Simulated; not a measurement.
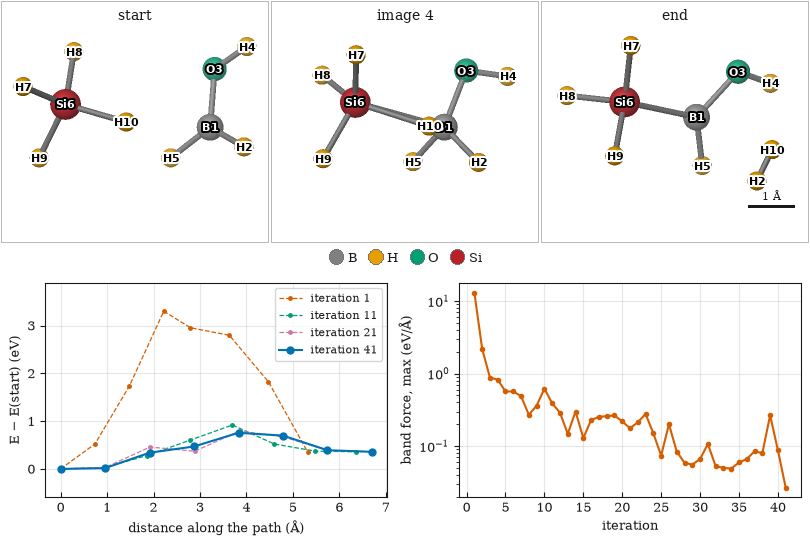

NEB run on BSiH7O, made up at the start of BH3O and SiH4. Images are numbered from 0 (start) to 7 (end). The plot follows the band through its iterations. The picture is a ball-and-stick view, seen at a tilt.

Level of theory: RKS PBE-D4/cc-pVDZ. Run with 6 movable images; no climbing image; force threshold 0.03 eV/Å; iteration limit 60; starting path through a guess of the saddle point.

How did the profile develop, and is the result final?

The run is converged, with reservations. The band converged in 41 iterations. The largest component of the band force went from 13 to 0.027 eV/Å. No image climbed, so unless symmetry puts the highest image on the saddle point, the true maximum along this path can be higher. The first iteration put the highest image at 3.30 eV. The energy climbs by 0.76 eV to image 4 and then falls by 0.40 eV, so the end point sits at +0.36 eV.

Limits of the set-up: the start holds two separate molecules, 2.8 Å apart at their closest, whose relative position is a soft coordinate.

Timing: the PBE-D4/cc-pVDZ path search behind this (10 atoms in its input) took 3.1 min of wall time on one thread of AMD EPYC 9R45 (Zen 5), with a peak memory of 0.13 GiB. The host was shared with other jobs. The program was a development build.
